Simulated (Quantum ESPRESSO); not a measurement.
# Electron bands of WSeS

A single layer of WSeS with a hexagonal cell, 3.3 Å from its lowest to its highest nuclei, with a = 3.253 Å in the plane. The bands below were computed with PBE in Quantum ESPRESSO (a plane-wave cutoff of 1415 eV). Dots are the computed points. Zero is the top of the valence band.

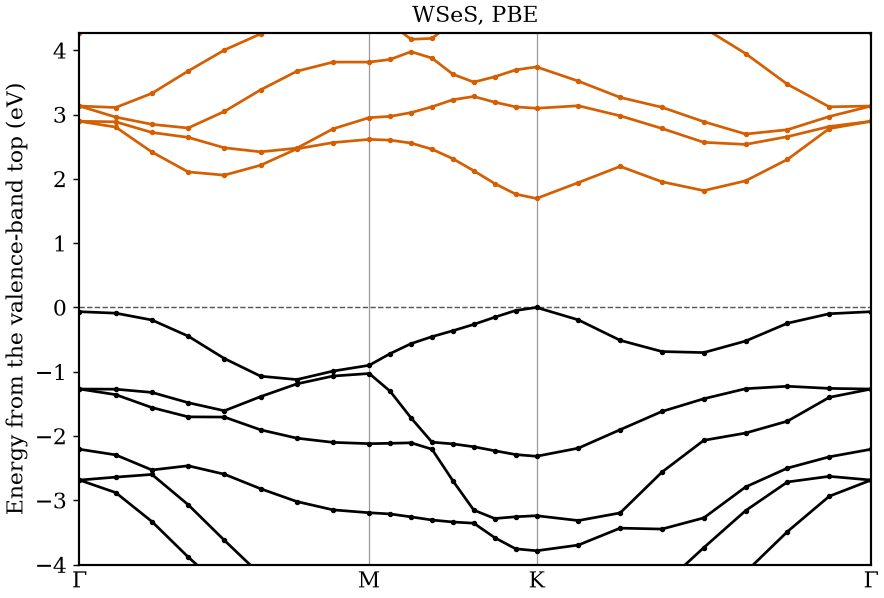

Both band edges lie at K on this path. The smallest gap on the path, 1.70 eV, is a vertical one to within 0.01 eV. PBE as a rule gives too small a gap, so the measured one is probably larger. Spin–orbit coupling is left out.

```
point  highest filled (eV)  lowest empty (eV)  difference (eV)
    Γ                −0.07               2.90             2.96
    M                −0.90               2.61             3.51
    K                 0.00               1.70             1.70
```

Wall times in the study that this comes from, which may hold more runs than are used here (Quantum ESPRESSO's pw.x, PBE, WSeS, 3 atoms, cutoff 104 Ry), all on 4 MPI ranks of Arm Neoverse V2, shared host:

| run | k-mesh | wall time |
| --- | --- | --- |
| SCF | 12×12×1 | 37 s |
| bands at fixed density | – | 14 s |

Each time is that of one step. Some steps read the files of earlier runs, which need not all be listed here.

[This study's Quantum ESPRESSO runs used version 7.5.]
